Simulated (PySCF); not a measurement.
# NEVPT2(12,9)/STO-3G run of CHCl (SMILES [CH]Cl)

What is the energy change on altering one bond length of CHCl at NEVPT2(12,9)/STO-3G? The job is set up through a Python script.

Program for the calculation: PySCF 2.14.0.

11 further runs of the same task are left out: 1 that didn't finish, 10 set aside as unsound or not needed.

### 1 The structure to begin with

CHCl: 3 atoms, total charge 0, spin state triplet. As SMILES, `[CH]Cl`. The shape is that of a GFN2-xTB optimisation.

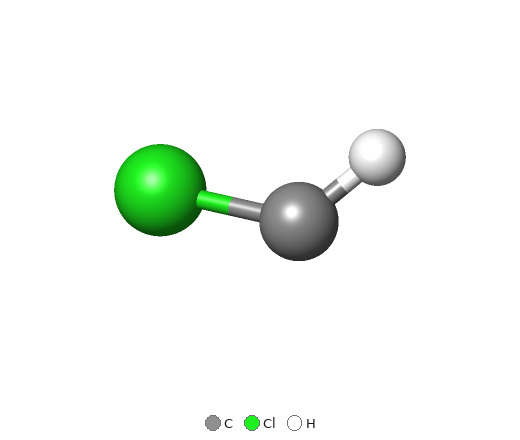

Viewed from a chosen angle; carbon grey, chlorine green, hydrogen white.

### 2 A single-point energy at NEVPT2(12,9)/STO-3G

File calc.py:

```python
import numpy
from pyscf import gto, scf, mp, mcscf, mrpt

mol = gto.Mole()
mol.atom = '''
C     -0.219390    -0.345910    -0.155120
Cl     1.166020    -0.020350     0.636770
H     -0.946630     0.366260    -0.481650
'''
mol.spin = 2
mol.charge = 0
mol.basis = 'sto-3g'
mol.verbose = 3
mol.max_memory = 1860
mol.build()

mf = mol.ROHF()
mf.conv_tol = 1e-10
mf.kernel()
if not mf.converged:
    mf = mf.newton().run(mf.mo_coeff, mf.mo_occ)

pt = mp.MP2(scf.addons.convert_to_uhf(mf)).run()
noons, natorbs = mcscf.addons.make_natural_orbitals(pt)
print('natural occupations', numpy.round(noons[:40], 4))
cas = mcscf.CASSCF(mf, 9, 12)
cas.fix_spin_(ss=2.0)
cas.natorb = True
cas.kernel(natorbs)
e_pt2 = mrpt.NEVPT(cas).kernel()
e_tot = cas.e_tot + e_pt2
print('Final energy', e_tot)
```

Command:

```sh
$ OMP_NUM_THREADS=1 python calc.py
```

The program printed:

```text
converged SCF energy = -492.430543868974
E(UMP2) = -492.461249346574  E_corr = -0.030705477599667
E(SCS-UMP2) = -492.463780839553  E_corr = -0.0332369705786523
natural occupations [2.     2.     2.     2.     2.     2.     1.9995 1.9977 1.9976 1.9919
 1.9884 1.002  1.0015 0.0129 0.0084]
CASSCF energy = -492.478137738163
CASCI E = -492.478137738163  E(CI) = -33.0533822605391  S^2 = 2.0000000
Sr    (-1)',   E = -0.00000000000000
Si    (+1)',   E = -0.00013136308387
Sijrs (0)  ,   E = 0.00000000000000
Sijr  (+1) ,   E = -0.00000000000000
Srsi  (-1) ,   E = -0.00000000000000
Srs   (-2) ,   E = 0.00000000000000
Sij   (+2) ,   E = -0.00012866135567
Sir   (0)' ,   E = -0.00000000000000
Nevpt2 Energy = -0.000260024439532
Final energy -492.47839776260275
```

It took 2.7 s on 1 thread of Arm Neoverse V2, shared host; peak memory 0.14 GiB.

### 3 The distorted shape

File input.py:

```python
import numpy
from pyscf import gto, scf, mp, mcscf, mrpt

system = gto.M(
    atom='''
C      2.059123    -3.076125     0.817558
Cl     4.677169    -2.460905     2.314013
H     -1.788871     0.692131    -0.910187
''',
    basis='sto-3g',
    max_memory=1860,
    spin=2,
    unit='bohr',
    charge=0,
    verbose=3,
)

mf = scf.ROHF(system)
mf.conv_tol = 1e-10
mf.kernel()
if not mf.converged:
    mf = mf.newton().run(mf.mo_coeff, mf.mo_occ)

pt = mp.MP2(scf.addons.convert_to_uhf(mf)).run()
noons, natorbs = mcscf.addons.make_natural_orbitals(pt)
print('natural occupations', numpy.round(noons[:40], 4))
cas = mcscf.CASSCF(mf, 9, 12)
cas.fix_spin_(ss=2.0)
cas.natorb = True
cas.kernel(natorbs)
e_pt2 = mrpt.NEVPT(cas).kernel()
e_final = cas.e_tot + e_pt2
print('E(%s) = %.9f' % ('NEVPT2', e_final))
```

Command:

```sh
$ OMP_NUM_THREADS=1 python input.py
```

The program printed:

```text
converged SCF energy = -492.273378607632
E(UMP2) = -492.309695396085  E_corr = -0.0363167884523998
E(SCS-UMP2) = -492.311515317323  E_corr = -0.0381367096902569
natural occupations [2.     2.     2.     2.     2.     2.     1.9996 1.9969 1.9905 1.989
 1.9831 1.0028 1.     0.0207 0.0175]
CASSCF energy = -492.328514321140
CASCI E = -492.328514321140  E(CI) = -30.9834586928059  S^2 = 2.0000000
Sr    (-1)',   E = -0.00000000000000
Si    (+1)',   E = -0.00004366659821
Sijrs (0)  ,   E = 0.00000000000000
Sijr  (+1) ,   E = -0.00000000000000
Srsi  (-1) ,   E = -0.00000000000000
Srs   (-2) ,   E = 0.00000000000000
Sij   (+2) ,   E = -0.00008831503145
Sir   (0)' ,   E = -0.00000000000000
Nevpt2 Energy = -0.000131981629659
E(NEVPT2) = -492.328646303
```

Wall time 2.9 s (1 thread of Arm Neoverse V2, shared host); peak memory 0.14 GiB.

### 4 What came out

At NEVPT2(12,9)/STO-3G:

| quantity | value |
| --- | --- |
| first shape: total energy | -492.47840 Eh |
| first shape: dipole moment (Hartree–Fock density) | 1.44 D |
| distorted shape: total energy | -492.32865 Eh |
| distorted shape: dipole moment (Hartree–Fock density) | 0.11 D |
| energy change with the C1–H3 bond stretched from 1.069 to 2.993 Å | 4.075 eV |

In words: With the C1–H3 bond stretched from 1.069 to 2.993 Å the energy rises by 4.07 eV (94 kcal/mol). The first shape isn't relaxed at this level, so the change isn't measured from a minimum. The minimal basis adds a large error of its own. Mulliken charges (first shape) of the mean-field density run from -0.09 on Cl2 to +0.09 on H3; they depend strongly on the basis.
